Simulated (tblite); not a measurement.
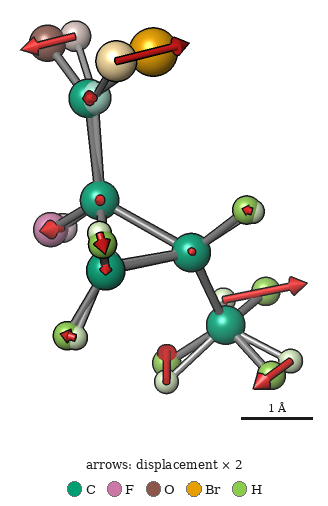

A relaxation of C5H6BrFO. The starting structure is drawn faded, the final one solid; red arrows show the displacements, 2 times their true length. The two geometries are superimposed by the best rigid fit.

A ball-and-stick model, seen from a free direction.

All numbers below come from GFN2-xTB geometry optimisation, gas phase in tblite. 

What did the optimiser do to the structure, and how much energy did it gain?

The largest move after the best rigid fit is that of an H atom, 0.66 Å. Largest moves by element: H 0.66 Å, Br 0.63 Å, O 0.41 Å, F 0.24 Å, C 0.13 Å. Some distances before and after: C–O 1.248 → 1.180 Å, C–H 1.136 → 1.087 Å, C–C 1.475 → 1.511 Å, Br–C 1.941 → 1.977 Å. Bond angles that change, for instance: C–C–C 115.3° → 124.1°, C–C–O 122.3° → 129.1°, C–C–H 104.3° → 110.9°. Among other motions, torsion angles change about C–C by about 30°. Over 78 geometry steps the energy falls by 0.657 eV.
